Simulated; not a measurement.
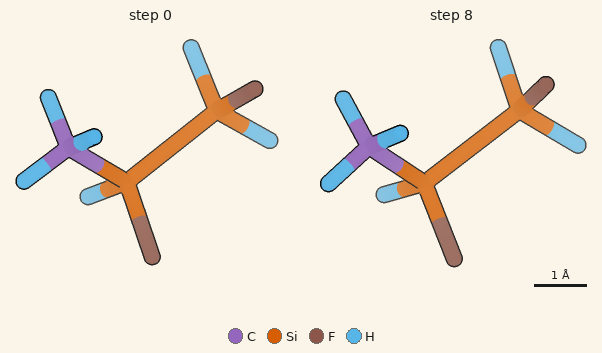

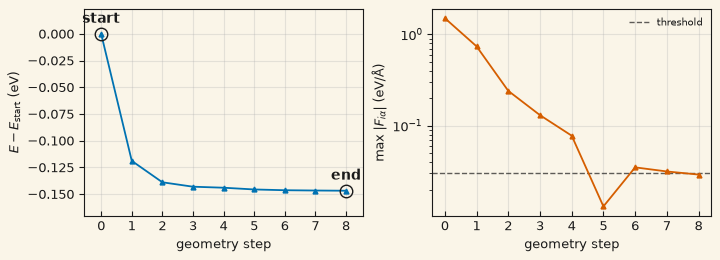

First and last geometry of a relaxation of CH₆F₂Si₂ (coarse preliminary run), with the history of the run. A stick model, seen at a tilt.

The start comes from a force field.

Method: RKS PBE-D4/def2-SVP.

Input
```yaml
crystal:
  periodic: [false, false, false]
  atoms:
    - {symbol: C, position_ang: [-1.041900, -0.502300, 1.222000]}
    - {symbol: Si, position_ang: [0.525800, -0.531400, 0.331300]}
    - {symbol: F, position_ang: [1.680800, -0.135400, 1.427900]}
    - {symbol: Si, position_ang: [0.539600, 0.867600, -1.457600]}
    - {symbol: F, position_ang: [0.078100, 2.387500, -1.000700]}
    - {symbol: H, position_ang: [-1.861200, -0.786900, 0.536500]}
    - {symbol: H, position_ang: [-1.301300, 0.512400, 1.588700]}
    - {symbol: H, position_ang: [-1.066600, -1.196500, 2.073400]}
    - {symbol: H, position_ang: [0.817200, -1.928000, -0.094400]}
    - {symbol: H, position_ang: [1.854100, 0.989500, -2.121900]}
    - {symbol: H, position_ang: [-0.399300, 0.350500, -2.497300]}
basis:
  gaussian: {orbitals: def2-SVP}
hamiltonian: {xc: pbe, dispersion: d4}
relax: {f_tol: 0.03, max_steps: 200}
```

**Did the run converge, and what did it change?**

It converged. The atom that moves furthest after the best rigid fit is H10 (0.23 Å). Largest moves by element: H 0.23 Å, F 0.21 Å, Si 0.09 Å, C 0.07 Å. Some distances before and after: Si2–Si4 2.271 → 2.357 Å, C1–Si2 1.803 → 1.877 Å, Si4–H10 1.478 → 1.505 Å, Si2–H9 1.489 → 1.508 Å. Among the angles between lasting bonds that change: F3–Si2–Si4 111.9° → 107.9°, Si2–Si4–F5 110.3° → 106.6°, C1–Si2–F3 106.1° → 109.2°. The energy falls by 0.147 eV in 8 geometry steps. The largest force component goes from 1.5 to 0.029 eV/Å.

Run time: the run behind this (11 atoms in its input) needed 5.5 s of wall time on 4 threads of Intel Xeon 6975P-C. The command was `dft run in.yaml --threads 4 --pin off --events-out ev --progress --plain --max-ram 10444MiB`. The host was shared, so the time is rough. The program was a development build.
